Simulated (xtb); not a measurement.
# [SiBrF4]− (SMILES F[Si-](F)(F)(F)Br): GFN0-xTB

Aim: the energy change on altering one bond length of [SiBrF4]− at GFN0-xTB, from 2 runs. 

The results are computed with xtb 6.7.1.

2 further runs of the same task are left out: 2 set aside as unsound or not needed.

**1. The molecule**

The species is [SiBrF4]− (6 atoms), meant as a singlet with charge -1. SMILES: `F[Si-](F)(F)(F)Br`. The coordinates come from a GFN2-xTB relaxation.

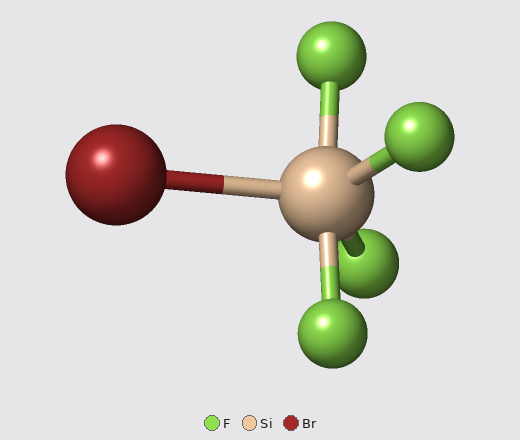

The structure, seen from a chosen angle (fluorine green, silicon light orange, bromine red).

**2. Energy and gradient at GFN0-xTB**

geom.xyz reads:

```xyz
6
start
F      0.95277    -1.26037     0.58000
Si     0.02781    -0.08985    -0.07329
F     -0.55819     0.01549    -1.58884
F     -1.31309    -0.94767     0.35501
F      1.39800     0.67165    -0.58316
Br    -0.50730     1.61075     1.31027
```

Command:

```bash
$ xtb geom.xyz --grad --chrg -1 --gfn 0 --json | tee out.txt
```

What it wrote:

```text
* xtb version 6.7.1
[...]
          :  # basis functions                  36          :
[...]
          :  # electrons                        40          :
[...]
 Zeroth order Hamiltonian       ...        0 min,  0.000 sec ( 12.803%)
[...]
         ::                     SUMMARY                     ::
         :::::::::::::::::::::::::::::::::::::::::::::::::::::
         :: total energy             -22.526010872780 Eh    ::
         :: gradient norm              0.049495006787 Eh/a0 ::
         :: HOMO-LUMO gap              5.509125891137 eV    ::
         ::.................................................::
         :: H0 energy                -21.228692663732 Eh    ::
         :: repulsion energy           0.077846558937 Eh    ::
         :: electrostat energy        -1.373359925021 Eh    ::
         :: -> Gsolv                   0.000000000000 Eh    ::
         ::    -> Gsasa                0.000000000000 Eh    ::
         ::    -> Gshift               0.000000000000 Eh    ::
         :: dispersion energy         -0.001804842965 Eh    ::
         :: short-range corr.          0.000000000000 Eh    ::
         :: add. restraining           0.000000000000 Eh    ::
         :: total charge              -1.000000000000 e     ::
         :::::::::::::::::::::::::::::::::::::::::::::::::::::
[...]
        20        2.0000           -0.4192170             -11.4075 (HOMO)
        21                         -0.2167604              -5.8983 (LUMO)
[...]
     #   Z          covCN         q      C6AA      α(0)
     1   9 F        0.705    -0.332    12.745     4.114
     2  14 Si       3.643     0.734   130.019    21.104
     3   9 F        0.705    -0.332    12.745     4.114
     4   9 F        0.719    -0.322    12.629     4.095
     5   9 F        0.719    -0.322    12.628     4.094
     6  35 Br       0.855    -0.427   192.453    22.382
[...]
     #   Z sym  total        # sym  WBO       # sym  WBO       # sym  WBO
 ---------------------------------------------------------------------------
     1   9 F    0.958 --     2 Si   0.899
     2  14 Si   4.282 --     6 Br   0.944     3 F    0.900     1 F    0.899
                             4 F    0.770     5 F    0.769
     3   9 F    0.958 --     2 Si   0.900
     4   9 F    0.843 --     2 Si   0.770
     5   9 F    0.842 --     2 Si   0.769
     6  35 Br   1.037 --     2 Si   0.944
 ---------------------------------------------------------------------------
[...]
          | TOTAL ENERGY              -22.526010872780 Eh   |
          | GRADIENT NORM               0.049495006787 Eh/α |
          | HOMO-LUMO GAP               5.509125891137 eV   |
           -------------------------------------------------
[...]
```

Standard error:

```text
normal termination of xtb
```

Wall time 0.029 s (1 thread of Intel Xeon Platinum 8488C (Sapphire Rapids), shared host).

**3. The distorted shape, same level**

geom.xyz reads:

```xyz
6

F      1.033040    -1.515470     0.372458
Si     0.108080    -0.344950    -0.280832
F     -0.477920    -0.239610    -1.796382
F     -1.232820    -1.202770     0.147468
F      1.478270     0.416550    -0.790702
Br    -0.507300     1.610750     1.310270
```

Command:

```bash
$ xtb --grad --gfn0 --chrg -1 -P 1 -- geom.xyz > xtb.out
```

What it wrote, shortened:

```text
* xtb version 6.7.1
[...]
          :  # basis functions                  36          :
[...]
          :  # electrons                        40          :
[...]
 Zeroth order Hamiltonian       ...        0 min,  0.000 sec ( 13.620%)
[...]
         ::                     SUMMARY                     ::
         :::::::::::::::::::::::::::::::::::::::::::::::::::::
         :: total energy             -22.520957006740 Eh    ::
         :: gradient norm              0.041548035752 Eh/a0 ::
         :: HOMO-LUMO gap              4.544803369514 eV    ::
         ::.................................................::
         :: H0 energy                -21.213502166593 Eh    ::
         :: repulsion energy           0.070262424721 Eh    ::
         :: electrostat energy        -1.375935684692 Eh    ::
         :: -> Gsolv                   0.000000000000 Eh    ::
         ::    -> Gsasa                0.000000000000 Eh    ::
         ::    -> Gshift               0.000000000000 Eh    ::
         :: dispersion energy         -0.001781580176 Eh    ::
         :: short-range corr.          0.000000000000 Eh    ::
         :: add. restraining           0.000000000000 Eh    ::
         :: total charge              -1.000000000000 e     ::
         :::::::::::::::::::::::::::::::::::::::::::::::::::::
[...]
        20        2.0000           -0.4207121             -11.4482 (HOMO)
        21                         -0.2536936              -6.9034 (LUMO)
[...]
     #   Z sym  total        # sym  WBO       # sym  WBO       # sym  WBO
 ---------------------------------------------------------------------------
     1   9 F    0.977 --     2 Si   0.919
     2  14 Si   4.108 --     3 F    0.919     1 F    0.919     4 F    0.818
                             5 F    0.818     6 Br   0.633
     3   9 F    0.977 --     2 Si   0.919
     4   9 F    0.889 --     2 Si   0.818
     5   9 F    0.888 --     2 Si   0.818
     6  35 Br   0.705 --     2 Si   0.633
 ---------------------------------------------------------------------------
[...]
          | TOTAL ENERGY              -22.520957006740 Eh   |
          | GRADIENT NORM               0.041548035752 Eh/α |
          | HOMO-LUMO GAP               4.544803369514 eV   |
           -------------------------------------------------
[...]
```

Standard error:

```text
normal termination of xtb
```

Wall time 0.029 s (1 thread of Intel Xeon Platinum 8488C (Sapphire Rapids), shared host).

**4. Outcome**

Level: GFN0-xTB.

```
                                                           quantity         value
                                          first shape: total energy  -22.52601 Eh
                                           first shape: HOMO energy     -11.41 eV
                                           first shape: LUMO energy      -5.90 eV
                                         first shape: HOMO–LUMO gap       5.51 eV
                                     first shape: dispersion energy  -4.74 kJ/mol
                              first shape: largest force on an atom    1.283 eV/Å
                        first shape: mean polarisability (D4 model)    59.9 bohr³
                                      distorted shape: total energy  -22.52096 Eh
                                       distorted shape: HOMO energy     -11.45 eV
                                       distorted shape: LUMO energy      -6.90 eV
                                     distorted shape: HOMO–LUMO gap       4.54 eV
                                 distorted shape: dispersion energy  -4.68 kJ/mol
                          distorted shape: largest force on an atom    1.205 eV/Å
                    distorted shape: mean polarisability (D4 model)    60.1 bohr³
energy change with the Si2–Br6 bond stretched from 2.257 to 2.595 Å      0.138 eV
```

**Reading.** With the Si2–Br6 bond stretched from 2.257 to 2.595 Å the energy rises by 0.14 eV (3.2 kcal/mol). The first shape isn't relaxed at this level, so the change isn't measured from a minimum. The largest force (first shape) is 1.28 eV/Å: the shape isn't a stationary point for this species at this level.
